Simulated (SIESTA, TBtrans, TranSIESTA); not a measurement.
# 7 atomic layers of AlP(001), P-terminated, between Pt(100) leads (relaxed at zero bias, lead layers held): electron transport, part 4 of 4

Aim: how much does the transmission of 7 atomic layers of AlP(001), P-terminated, between Pt(100) leads (relaxed at zero bias, lead layers held) hang on the level of theory, and what does each level cost? The current runs along the third cell vector; the first and last atoms are layers of the leads.

SIESTA 5.4.2, TranSIESTA 5.4.2 and TBtrans 5.4.2; PBE, numerical atomic orbitals (DZP), PseudoDojo norm-conserving files converted to PSML; other levels are named step by step (the session's first sound run).

So far, conductance (G₀): step 5 (T(E) at 0 V) 0.109; step 7 (case periodic cell) 0.108; step 9 (case basis SZP, periodic cell) 0.106; step 11 (LDA PseudoDojo norm-conserving, case functional LDA, periodic …) 0.118.

### Step 13. T(E) at 0 V (run 2)

This step: PBE, numerical atomic orbitals (DZP), PseudoDojo norm-conserving files converted to PSML; Hamiltonian of the periodic cell between leads' self-energies (TBtrans 5.4.2).

TBT.fdf

```
TS.Voltage 0 eV
TBT.HS DEV.TSHS
%block TBT.k
  28 0 0 0.0
  0 28 0 0.0
  0 0 1 0.0
%endblock TBT.k
%block TBT.Contour.line
  from -0.62 eV to 0.62 eV
  delta 0.04 eV
  method mid-rule
%endblock TBT.Contour.line
TBT.T.Bulk true
TBT.DOS.Gf true
TBT.T.Eig 0
TBT.Elecs.Eta 0.0001 eV
%include DEV.fdf
```

Launch:

```sh
$ OMP_NUM_THREADS=1 mpirun -n 4 tbtrans TBT.fdf > dense.tbt0.out
```

What it wrote:

```text
[set-up: chosen lines alone; mixer, timer, moment and ruler lines and repeats of a warning are left out throughout]
                           *  WELCOME TO TBtrans  *
reinit: Reading from file TBT.fdf
reinit: System Label: DEV
tbt: Number of transport k-points = 394
tbt: Electronic temperature (reference)             =  300.0000 K
tbt: No applied bias
tbt:           >> Electrodes <<
tbt: >> Left
tbt:   Chemical shift                               =    0.000000 eV
tbt:   Electronic temperature                       =  300.000000 K
[...]
tbt:   Electronic temperature                       =  300.000000 K
tbt:   Electrode self-energy imaginary Eta          =  0.1000E-03 eV
ts:              >> TBtrans contour <<
 Left principal cell is perfect!
 Right principal cell is perfect!
Region (17): [A]-device
  [ 9 -- 25 ]
  [ 1 -- 8 ]
  [ 9 -- 14 ]
  [ 26 -- 33 ]
  [ 18 -- 25 ]
Region (3): [TRI] device region
tbt: [memory] sum of electrode and sparse: 13.253 MB
tbt: Estimated file size of DEV.TBT.nc: 27.415 MB
[...]
Currents (ensure entire Fermi function window):
Left -> Right, V [V] / I [A]:  0.00000     V /  0.00000     A
Left -> Right, V [V] / P [W]:  0.00000     V /  0.00000     W
```

Run time: 20 min. Hardware: 4 MPI ranks of Arm Neoverse V1, shared host; peak memory 0.24 GiB.

One spin. Table of transmission by energy, zero at the Fermi level:

```
energy (eV)  transmission
     -0.600        0.0286
     -0.480        0.0292
     -0.320        0.0345
     -0.200        0.0594
     -0.080         0.104
      0.000         0.116
      0.080         0.132
      0.200         0.144
      0.320         0.117
      0.480        0.0502
      0.600        0.0439
```

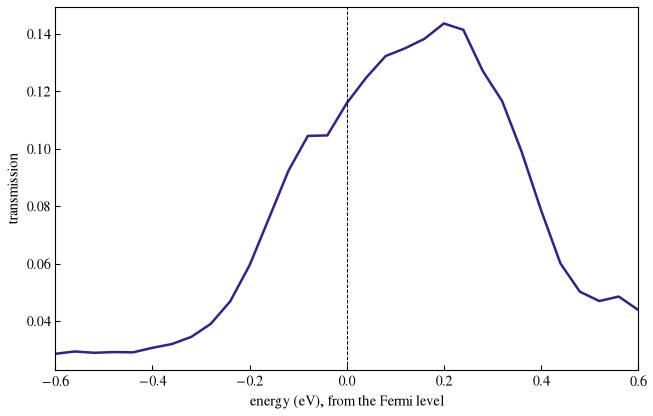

Transmission against energy.

The conductance is 0.115 G0, 5.7 % over that of the case PBE, DZP. The thermopower is negative, since T(E) rises through the Fermi level. By hand: Mott's formula S = −(π²k²T/3e) d ln T/dE has the factor 7.33 µV/K × eV at 300 K; T(−0.05 eV) = 0.1046 and T(+0.05 eV) = 0.1266 give a slope of 1.91 per eV and S ≈ -14.0 µV/K, against -12.7 from the full integral. Per area that is a resistance of 0.0176 Ω µm².

### Step 14. Levels compared

This step: transmission of one junction over levels of basis, functional and code, with cost (SIESTA post-processed).

The levels are set side by side. They share one geometry, unless a row names other leads, so they differ by the settings that each row names.

Times from shared hosts. Ladder, by row:

| level | program | T at E_F, sum over listed spins | conductance (G0) | r.m.s. of T(E) from the first row | core-minutes, all zero-bias steps |
| --- | --- | --- | --- | --- | --- |
| PBE, DZP | TBtrans | 0.1026 | 0.1092 | 0 | 113.6 |
| periodic cell | TBtrans | 0.1021 | 0.108 | 0.002249 | 60.05 |
| basis SZP, periodic cell | TBtrans | 0.09937 | 0.1061 | 0.005366 | 23.66 |
| functional LDA, periodic cell | TBtrans | 0.1139 | 0.1177 | 0.007793 | 58.59 |
| periodic cell, transverse k mesh 28×28 | TBtrans | 0.1158 | 0.1154 | 0.007218 | 118.4 |

1e-10 stands for smaller values and for energies where a level's lead has no channel. The transmission by energy, zero at the Fermi level:

| energy (eV) | PBE, DZP | periodic cell | basis SZP, periodic cell | functional LDA, periodic cell | periodic cell, transverse k mesh … |
| --- | --- | --- | --- | --- | --- |
| -0.600 | 0.0316 | 0.0308 | 0.0320 | 0.0348 | 0.0286 |
| -0.480 | 0.0305 | 0.0291 | 0.0299 | 0.0304 | 0.0292 |
| -0.400 | 0.0284 | 0.0276 | 0.0286 | 0.0309 | 0.0307 |
| -0.280 | 0.0417 | 0.0390 | 0.0419 | 0.0432 | 0.0390 |
| -0.160 | 0.0873 | 0.0829 | 0.0875 | 0.0880 | 0.0758 |
| -0.080 | 0.122 | 0.119 | 0.117 | 0.126 | 0.104 |
| -0.040 | 0.0994 | 0.0986 | 0.0953 | 0.109 | 0.105 |
| 0.000 | 0.103 | 0.102 | 0.0994 | 0.114 | 0.116 |
| 0.040 | 0.116 | 0.114 | 0.117 | 0.122 | 0.125 |
| 0.160 | 0.143 | 0.143 | 0.137 | 0.155 | 0.138 |
| 0.200 | 0.145 | 0.145 | 0.135 | 0.160 | 0.144 |
| 0.280 | 0.133 | 0.133 | 0.121 | 0.147 | 0.127 |
| 0.400 | 0.0657 | 0.0678 | 0.0622 | 0.0753 | 0.0786 |
| 0.480 | 0.0449 | 0.0443 | 0.0426 | 0.0510 | 0.0502 |
| 0.560 | 0.0583 | 0.0615 | 0.0600 | 0.0618 | 0.0485 |
| 0.600 | 0.0454 | 0.0445 | 0.0452 | 0.0518 | 0.0439 |

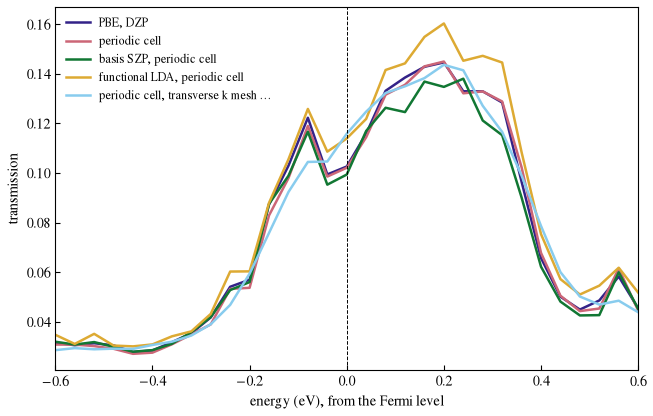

Transmission against energy.

### Step 15. Results

| Quantity | Value |
| --- | --- |
| conductance, PBE, DZP | 0.109 G₀ |
| conductance, periodic cell | 0.108 G₀ |
| conductance, basis SZP, periodic cell | 0.106 G₀ |
| conductance, functional LDA, periodic cell | 0.118 G₀ |
| conductance, periodic cell, transverse k mesh 28×28 | 0.115 G₀ |
| largest force component left on a free atom in the relaxation shown, at its settings | 0.0586 eV/Å |

In words: The conductance is 0.109 G0 by PBE, DZP and spans 0.106 (basis SZP, periodic cell) to 0.118 G0 (functional LDA, periodic cell) over the 5 levels of the ladder counted here; side tests aren't counted. So the choice hardly matters here. In the case PBE, DZP the junction passes 2.7 % of what the lead's channels allow. Among rungs that give a conductance the cost spans 24 to 118 core-minutes on shared hosts, where costs within about 30 % count as alike and the number of cycles enters too; among the ladder's rungs the cheapest within 10 % of the conductance by PBE, DZP is basis SZP, periodic cell, a match at the Fermi level that need not hold over the whole curve. In the case PBE, DZP T(E) doesn't run one way near the Fermi level; it lies from 0.099 to 0.13 within 0.08 eV. T(E) is not on one transverse mesh throughout (14×14 and 28×28), so differences between cases hold the meshes' errors too. TranSIESTA warns that the electrodes have fewer than the 20 k-points along the current that it recommends. The first level has open boundaries; rungs on a periodic cell are best compared with each other, since against an open run the change of boundary enters too. The barrier is strained to the lead's lattice, with one termination and registry; semilocal functionals give it too small a gap. Spin-orbit coupling is left out. Of the session's 17 records, 4 are not shown: repeated electrode runs and relaxations, cycles of the same form as earlier ones, some side tests of settings, or summaries that rest on unsound runs.

[Logs are printed without paths, hosts, clocks, repeated set-up lines and the standing remarks that a program may print on its own settings, such as how far it seeks lower states.]

[Hosts, paths, dates, database ids (printed as entryN), source tags and the programs' standing remarks are cut or masked in the printed files.]

[The hand estimate by Mott's formula is printed only where it lies within 25 % of the full integral.]
